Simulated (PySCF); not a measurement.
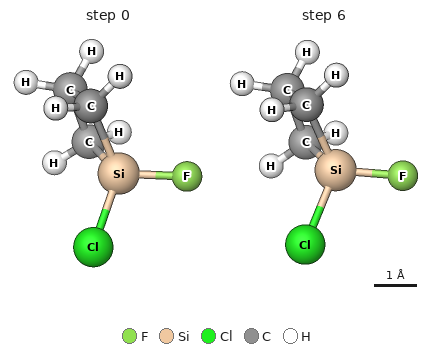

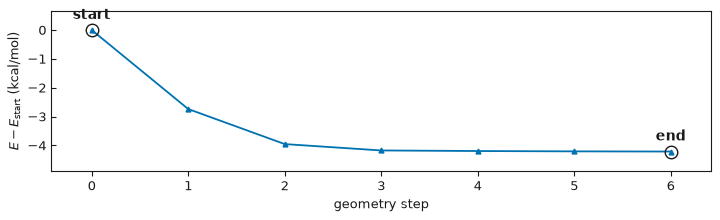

First and last geometry of a relaxation of C$_{3}$H$_{6}$ClFSi, with the history of the run. Style: ball-and-stick. Shown from a free direction.

The start comes from GFN2-xTB. Its atoms were then displaced at random by about 0.01 Å.

Computed with PBE0-D3(BJ)/def2-SVP geometry optimisation, gas phase (PySCF). 

Read the history and describe the run.

It converged. The atom that moves furthest after the best rigid fit is the Cl atom (0.12 Å). By element the largest moves are Cl 0.12 Å, Si 0.09 Å, H 0.08 Å, C 0.05 Å, F 0.04 Å. Among the contacts that change: Cl–Si 2.004 → 2.061 Å, C–Si 1.908 → 1.865 Å, F–Si 1.648 → 1.623 Å, C–H 1.079 → 1.100 Å. Among the angles between lasting bonds that change: Si–C–C 91.6° → 87.0°, Cl–Si–C 122.8° → 118.2°, Cl–Si–C 122.3° → 118.0°. Over 6 geometry steps the energy falls by 4.21 kcal/mol. The run took 44 s on 1 thread of Arm Neoverse V1, with other jobs on the host.
